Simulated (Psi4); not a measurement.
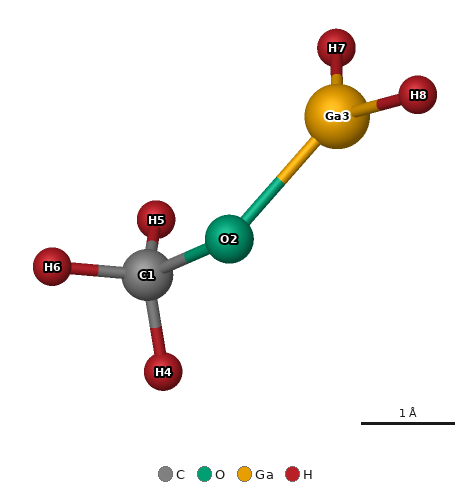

Fig. 1: The structure (ball-and-stick view, seen at an oblique angle; atoms are numbered from 1 in the order of the input). Sticks mark near contacts. Bond lengths as drawn: C–H 1.10 Å, C–O 1.40 Å, Ga–H 1.55 to 1.56 Å and Ga–O 1.78 Å.

# Run report: CH5GaO, single-point calculation

CH5GaO, SMILES C[O][GaH2], computed with BP86/cc-pVQZ, RKS (Psi4 1.11).

The geometry comes from this level: PBE0-D4/def2-TZVP.

## Log
```
Psi4 1.11 release

   => Loading Basis Set <=

    Name: CC-PVQZ
    Role: ORBITAL
    Keyword: BASIS

         ---------------------------------------------------------
                                   SCF
                              RKS Reference
                        1 Threads,   1525 MiB Core
         ---------------------------------------------------------

  ==> Geometry <==

    Molecular point group: c1
    Full point group: C1

    Geometry (in Angstrom), charge = 0, multiplicity = 1:

       Center              X                  Y                   Z               Mass
    ------------   -----------------  -----------------  -----------------  -----------------
         C           -0.915050382877     1.775240236661    -0.794575640001    12.000000000000
         O           -1.003550382877     0.529140236661    -0.158175640001    15.994914619570
         GA           0.404949617123    -0.499359763339     0.207624359999    68.925573500000
         H           -1.498450382877     1.764640236661    -1.722275640001     1.007825032230
         H            0.115949617123     2.058840236661    -1.048275640001     1.007825032230
         H           -1.328850382877     2.556840236661    -0.147375640001     1.007825032230
         H            1.795649617123     0.069840236661    -0.228775640001     1.007825032230
         H            0.043449617123    -1.834059763339     0.918424359999     1.007825032230

  Running in c1 symmetry.

  Rotational constants: A =      1.27825  B =      0.13378  C =      0.12392 [cm^-1]
  Rotational constants: A =  38320.85908  B =   4010.75428  C =   3715.12425 [MHz]
  Nuclear repulsion =  184.254938676774685

  Charge       = 0
  Multiplicity = 1
  Electrons    = 50
  Nalpha       = 25
  Nbeta        = 25

  ==> Algorithm <==

  SCF Algorithm Type is DF.
  DIIS enabled.
  MOM disabled.
  Fractional occupation disabled.
  Guess Type is SAD.
  Energy threshold   = 1.00e-06
  Density threshold  = 1.00e-06
  Integral threshold = 1.00e-12

  ==> Primary Basis <==

  Basis Set: CC-PVQZ
    Blend: CC-PVQZ
    Number of shells: 100
    Number of basis functions: 328
    Number of Cartesian functions: 399
    Spherical Harmonics?: true
    Max angular momentum: 4

  ==> DFT Potential <==

   => LibXC <=

    Version 7.1.2

   => Composite Functional: BP86 <=

    BP86 GGA Exchange-Correlation Functional

    Deriv               =              1
    GGA                 =           TRUE
    Meta                =          FALSE

    Exchange Hybrid     =          FALSE
    MP2 Hybrid          =          FALSE

   => Exchange Functionals <=

    1.0000     XC_GGA_X_B88

   => Correlation Functionals <=

    1.0000     XC_GGA_C_P86

   => LibXC Density Thresholds  <==

    XC_GGA_C_P86:  1.00E-15
    XC_GGA_X_B88:  1.00E-15

   => Molecular Quadrature <=

    Radial Scheme          =       TREUTLER
    Pruning Scheme         =           NONE
    Nuclear Scheme         =       TREUTLER

    Blocking Scheme        =         OCTREE
    BS radius alpha        =              1
    Pruning alpha          =              1
    Radial Points          =             99
    Spherical Points       =            590
    Total Points           =         446662
    Total Blocks           =           3202
    Max Points             =            256
    Max Functions          =            317
    Weights Tolerance      =       1.00E-15

   => Loading Basis Set <=

    Name: DEF2-UNIVERSAL-JKFIT
    Role: JKFIT
    Keyword: DF_BASIS_SCF

  ==> Integral Setup <==

  DFHelper Memory: AOs need 0.412 GiB; user supplied 0.412 GiB.
  SCF_SUBTYPE=INCORE selected. In-core MEM_DF algorithm will be used.
  Using in-core AOs.

  ==> MemDFJK: Density-Fitted J/K Matrices <==

    J tasked:                   Yes
    K tasked:                    No
    wK tasked:                   No
    Memory [MiB]:               421
    Algorithm:                 Core
    Schwarz Cutoff:           1E-12
    Mask sparsity (%):       6.0399
    Fitting Condition:        1E-10

   => Auxiliary Basis Set <=

  Basis Set: DEF2-UNIVERSAL-JKFIT
    Blend: DEF2-UNIVERSAL-JKFIT
    Number of shells: 140
    Number of basis functions: 508
    Number of Cartesian functions: 653
    Spherical Harmonics?: true
    Max angular momentum: 5

  Cached 20.0% of DFT collocation blocks in 0.578 [GiB].

  Minimum eigenvalue in the overlap matrix is 9.7887835617E-05.
  Reciprocal condition number of the overlap matrix is 1.1463282397E-05.
    Using symmetric orthogonalization.

  ==> Pre-Iterations <==

  SCF Guess: Superposition of Atomic Densities via on-the-fly atomic UHF (no occupation information).

   -------------------------
    Irrep   Nso     Nmo
   -------------------------
     A        328     328
   -------------------------
    Total     328     328
   -------------------------

  ==> Iterations <==

                           Total Energy        Delta E     RMS |[F,P]|

   @DF-RKS iter SAD: -2038.17576996598109   -2.03818e+03   0.00000e+00
   @DF-RKS iter   1: -2039.37802681233234   -1.20226e+00   9.06420e-03 DIIS/ADIIS
   @DF-RKS iter   2: -1984.81218073019841    5.45658e+01   2.83152e-02 DIIS/ADIIS
   @DF-RKS iter   3: -2039.93739317821110   -5.51252e+01   4.97688e-03 DIIS/ADIIS
   @DF-RKS iter   4: -2037.95047634083676    1.98692e+00   7.24601e-03 DIIS/ADIIS
   @DF-RKS iter   5: -2041.50566492754933   -3.55519e+00   9.76820e-04 DIIS/ADIIS
   @DF-RKS iter   6: -2041.53508599067732   -2.94211e-02   4.30458e-04 DIIS/ADIIS
   @DF-RKS iter   7: -2041.54529782564896   -1.02118e-02   2.48095e-04 DIIS/ADIIS
   @DF-RKS iter   8: -2041.54767408893940   -2.37626e-03   7.25614e-05 DIIS
   @DF-RKS iter   9: -2041.54799051034092   -3.16421e-04   1.70390e-05 DIIS
   @DF-RKS iter  10: -2041.54800394392078   -1.34336e-05   7.24612e-06 DIIS
   @DF-RKS iter  11: -2041.54800749587730   -3.55196e-06   9.47226e-07 DIIS
   @DF-RKS iter  12: -2041.54800757377257   -7.78953e-08   3.23616e-07 DIIS
  Energy and wave function converged.

  ==> Post-Iterations <==

   Electrons on quadrature grid:
      Ntotal   =   50.0000012581 ; deviation = 1.258e-06

    Orbital Energies [Eh]
    ---------------------

    Doubly Occupied:

       1A   -371.062744     2A    -45.360281     3A    -40.204481
       4A    -40.199643     5A    -40.199408     6A    -18.758343
       7A     -9.933265     8A     -5.274223     9A     -3.607307
      10A     -3.596028    11A     -3.594926    12A     -0.911475
      13A     -0.743208    14A     -0.738816    15A     -0.737474
      16A     -0.735473    17A     -0.732325    18A     -0.599884
      19A     -0.445510    20A     -0.393469    21A     -0.389817
      22A     -0.356168    23A     -0.283160    24A     -0.247377
      25A     -0.241365

    Virtual:

      26A     -0.077065    27A     -0.018109    28A      0.006469
      29A      0.030660    30A      0.046329    31A      0.059036
      32A      0.074705    33A      0.087109    34A      0.095019
      35A      0.106703    36A      0.110638    37A      0.131107
      38A      0.143132    39A      0.152683    40A      0.188913
      41A      0.215553    42A      0.237355    43A      0.244604
      44A      0.246999    45A      0.278275    46A      0.288920
      47A      0.326864    48A      0.332312    49A      0.338120
      50A      0.369192    51A      0.398832    52A      0.440267
      53A      0.452774    54A      0.457934    55A      0.466511
      56A      0.471102    57A      0.474357    58A      0.495659
      59A      0.497502    60A      0.510890    61A      0.547197
      62A      0.548624    63A      0.568186    64A      0.608362
      65A      0.616717    66A      0.627658    67A      0.635809
      68A      0.673595    69A      0.674429    70A      0.686724
      71A      0.716720    72A      0.748589    73A      0.755670
      74A      0.772682    75A      0.799278    76A      0.821388
      77A      0.838471    78A      0.849534    79A      0.856199
      80A      0.869761    81A      0.925262    82A      0.946437
      83A      0.958294    84A      0.986462    85A      1.000277
      86A      1.005680    87A      1.032728    88A      1.037806
      89A      1.073428    90A      1.075850    91A      1.164670
      92A      1.252192    93A      1.259181    94A      1.321126
      95A      1.329470    96A      1.423079    97A      1.427915
      98A      1.442945    99A      1.523997   100A      1.528437
     101A      1.551010   102A      1.579706   103A      1.611986
     104A      1.634912   105A      1.643028   106A      1.693732
     107A      1.697347   108A      1.717147   109A      1.722477
     110A      1.723238   111A      1.751262   112A      1.754928
     113A      1.769969   114A      1.779872   115A      1.791422
     116A      1.805186   117A      1.816482   118A      1.831610
     119A      1.856469   120A      1.863883   121A      1.869345
     122A      1.886000   123A      1.891260   124A      1.931143
     125A      1.936147   126A      1.962360   127A      1.989859
     128A      1.992609   129A      2.065050   130A      2.107034
     131A      2.108205   132A      2.131878   133A      2.141697
     134A      2.165759   135A      2.211946   136A      2.231244
     137A      2.269884   138A      2.278028   139A      2.321736
     140A      2.338196   141A      2.346848   142A      2.381473
     143A      2.411484   144A      2.432651   145A      2.448152
     146A      2.459034   147A      2.495114   148A      2.515500
     149A      2.526370   150A      2.538152   151A      2.582240
     152A      2.589787   153A      2.626907   154A      2.666314
     155A      2.689997   156A      2.750432   157A      2.751667
     158A      2.828932   159A      2.832064   160A      2.893070
     161A      2.934383   162A      2.935537   163A      3.005552
     164A      3.025979   165A      3.041420   166A      3.067333
     167A      3.089684   168A      3.101969   169A      3.174843
     170A      3.222858   171A      3.236660   172A      3.252126
     173A      3.275764   174A      3.350642   175A      3.383728
     176A      3.437031   177A      3.463388   178A      3.496030
     179A      3.537255   180A      3.578473   181A      3.642420
     182A      3.722110   183A      3.731216   184A      3.781486
     185A      3.902195   186A      4.000103   187A      4.068905
     188A      4.107021   189A      4.122625   190A      4.216387
     191A      4.231052   192A      4.395862   193A      4.440275
     194A      4.516404   195A      4.605427   196A      5.212697
     197A      5.237288   198A      5.275613   199A      5.366533
     200A      5.408505   201A      5.438176   202A      5.510200
     203A      5.541402   204A      5.617687   205A      5.710335
     206A      5.746562   207A      5.764200   208A      5.777266
     209A      5.781607   210A      5.849930   211A      5.855486
     212A      5.882392   213A      5.894675   214A      5.942291
     215A      5.983506   216A      5.996303   217A      6.007931
     218A      6.024076   219A      6.029212   220A      6.060458
     221A      6.089114   222A      6.099317   223A      6.116344
     224A      6.148648   225A      6.159987   226A      6.166282
     227A      6.184935   228A      6.194330   229A      6.212731
     230A      6.242941   231A      6.291119   232A      6.385371
     233A      6.490592   234A      6.529301   235A      6.619408
     236A      6.643464   237A      6.663038   238A      6.692304
     239A      6.747312   240A      6.802547   241A      6.876362
     242A      7.034618   243A      7.182623   244A      7.196063
     245A      7.245753   246A      7.284019   247A      7.297194
     248A      7.386662   249A      7.471378   250A      7.498717
     251A      7.530224   252A      7.536553   253A      7.574244
     254A      7.607493   255A      7.633429   256A      7.658062
     257A      7.662518   258A      7.712506   259A      7.770696
     260A      7.851983   261A      7.868458   262A      7.897293
     263A      7.910763   264A      7.955142   265A      7.987792
     266A      7.999215   267A      8.020060   268A      8.131944
     269A      8.176037   270A      8.185226   271A      8.205576
     272A      8.265197   273A      8.296053   274A      8.344902
     275A      8.405847   276A      8.416500   277A      8.419889
     278A      8.434793   279A      8.498458   280A      8.516937
     281A      8.532433   282A      8.623165   283A      8.632429
     284A      8.685658   285A      8.698825   286A      8.704464
     287A      8.761895   288A      8.810415   289A      8.877404
     290A      8.884380   291A      8.921879   292A      8.933924
     293A      9.076527   294A      9.370885   295A      9.465972
     296A      9.474653   297A      9.599524   298A      9.639319
     299A      9.663999   300A      9.778961   301A      9.827184
     302A      9.881636   303A      9.890953   304A     10.021756
     305A     10.057592   306A     10.163037   307A     10.201581
     308A     10.245527   309A     10.313435   310A     10.502147
     311A     10.694722   312A     11.050915   313A     11.095648
     314A     11.146244   315A     11.415500   316A     11.639650
     317A     11.736743   318A     11.890982   319A     12.104675
     320A     12.136794   321A     12.157584   322A     12.180008
     323A     12.273639   324A     12.515961   325A     12.672053
     326A     13.271814   327A     25.382079   328A     40.911123

    Final Occupation by Irrep:
              A
    DOCC [    25 ]
    NA   [    25 ]
    NB   [    25 ]

  @DF-RKS Final Energy: -2041.54800757377257

   => Energetics <=

    Nuclear Repulsion Energy =            184.2549386767746853
    One-Electron Energy =               -3208.7217348705898985
    Two-Electron Energy =                1074.1006873694655042
    DFT Exchange-Correlation Energy =     -91.1818987494226718
    Empirical Dispersion Energy =           0.0000000000000000
    VV10 Nonlocal Energy =                  0.0000000000000000
    Total Energy =                      -2041.5480075737725656

Computation Completed

Properties will be evaluated at   0.000000,   0.000000,   0.000000 [a0]

Properties computed using the SCF density matrix

 Multipole Moments:

 ------------------------------------------------------------------------------------
     Multipole            Electronic (a.u.)      Nuclear  (a.u.)        Total (a.u.)
 ------------------------------------------------------------------------------------

 L = 1.  Multiply by 2.5417464519 to convert [e a0] to [Debye]
 Dipole X            :          3.8170224           -3.4724079            0.3446145
 Dipole Y            :         -7.4651007            7.5976662            0.1325655
 Dipole Z            :          3.3445463           -3.4483382           -0.1037919
 Magnitude           :                                                    0.3835434

 ------------------------------------------------------------------------------------

	total time  =         52 seconds =       0.87 minutes

  Variable Map:
  ----------------------------------------------------------------------------
  "CURRENT ENERGY"              =>   -2041.548007573773
  "CURRENT REFERENCE ENERGY"    =>   -2041.548007573773
  "DD SOLVATION ENERGY"         =>       0.000000000000
  "DFT FUNCTIONAL TOTAL ENERGY" =>   -2041.548007573773
  "DFT TOTAL ENERGY"            =>   -2041.548007573773
  "DFT VV10 ENERGY"             =>       0.000000000000
  "DFT XC ENERGY"               =>     -91.181898749423
  "GRID ELECTRONS ALPHA"        =>      25.000000629030
  "GRID ELECTRONS BETA"         =>      25.000000629030
  "GRID ELECTRONS TOTAL"        =>      50.000001258060
  "NUCLEAR REPULSION ENERGY"    =>     184.254938676775
  "ONE-ELECTRON ENERGY"         =>   -3208.721734870590
  "PCM POLARIZATION ENERGY"     =>       0.000000000000
  "PE ENERGY"                   =>       0.000000000000
  "SCF ITERATION ENERGY"        =>   -2041.548007573773
  "SCF ITERATIONS"              =>      12.000000000000
  "SCF TOTAL ENERGY"            =>   -2041.548007573773
  "TWO-ELECTRON ENERGY"         =>    1074.100687369466
  "XC GRID RADIAL POINTS"       =>      99.000000000000
  "XC GRID SPHERICAL POINTS"    =>     590.000000000000
  "XC GRID TOTAL POINTS"        =>  446662.000000000000

  Array Variable Map:
  ----------------------------------------------------------------------------
  "CURRENT DIPOLE"              =>       0.344614484098 ... -0.103791917499 1 by 3
  "SCF DIPOLE"                  =>       0.344614484098 ... -0.103791917499 1 by 3
  "SCF TOTAL ENERGIES"          =>   -2038.175769965981 ... -2041.548007573773 1 by 13

    Psi4 run time: 0:00:51.64
```

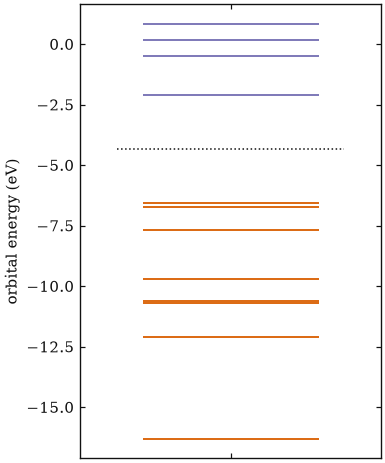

Fig. 2: Orbital energies near the frontier; the dotted line parts filled from empty levels, and levels within 0.02 eV of each other stand side by side. Highest filled −6.57 eV, lowest empty −2.10 eV, 4.47 eV apart.

This output came from the following input.

## Input file (input.in)
```
memory 1.6 GB

molecule geom {
  C     -0.616800     0.972600    -0.422900
  O     -0.705300    -0.273500     0.213500
  Ga     0.703200    -1.302000     0.579300
  H     -1.200200     0.962000    -1.350600
  H      0.414200     1.256200    -0.676600
  H     -1.030600     1.754200     0.224300
  H      2.093900    -0.732800     0.142900
  H      0.341700    -2.636700     1.290100
  units angstrom
  symmetry c1
}

set puream true
set scf_type df
set dft_radial_points 99
set dft_spherical_points 590
set df_basis_scf def2-universal-jkfit

E, wfn = energy("bp86/cc-pVQZ", return_wfn=True)
print_variables()
```

Launched with:
```bash
psi4 -i input.in -o input.out -n 1
```

## Results in brief

- outcome: converged
- total energy: −2041.548008 hartree
- basis functions: 328
- HOMO: −6.57 eV
- LUMO: −2.10 eV
- dipole moment: 0.97 D
- hardware: 1 thread of Intel Xeon (Granite Rapids), 16 GiB of memory available, shared host
- wall time: 53 s
- peak memory: 1.6 GiB
